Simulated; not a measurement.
# States layer by layer in Cs/Nb(110)

The density of states of Cs/Nb(110), projected onto the atoms of each layer (PBE, 6 × 6 k-points in the plane). Symbols along the top name the layers, the dashed line is the Fermi level. The brightest or darkest 1 % of values share one colour.

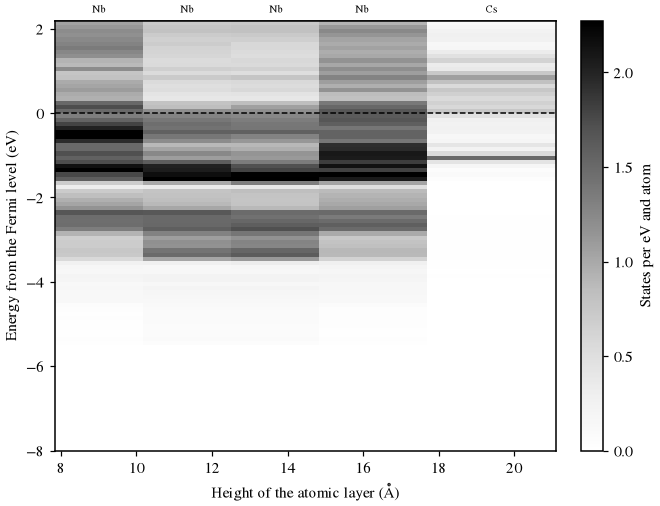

Within 1 eV of the Fermi level the Nb layers at 9.0 and 16.0 Å have the most states, 1.49 per eV and atom, and the Cs layer at 19.4 Å (one atom a cell, where full layers have four) the fewest, 0.51. There is one Cs atom to 30.8 Å² of surface. Cs sits on the upper face alone, in hollows; whether it would rather sit elsewhere isn't told here. The lower face is bare. Only some of the empty bands were computed, so the map stops below the last of them and may lack states near its top.

Cost of the run (relaxation of atoms and DOS, PBE, CsNb16, 17 atoms, k-mesh 6×6×1, cutoff 420 eV): 12 min of wall time on 4 threads of Arm Neoverse V1, shared host.
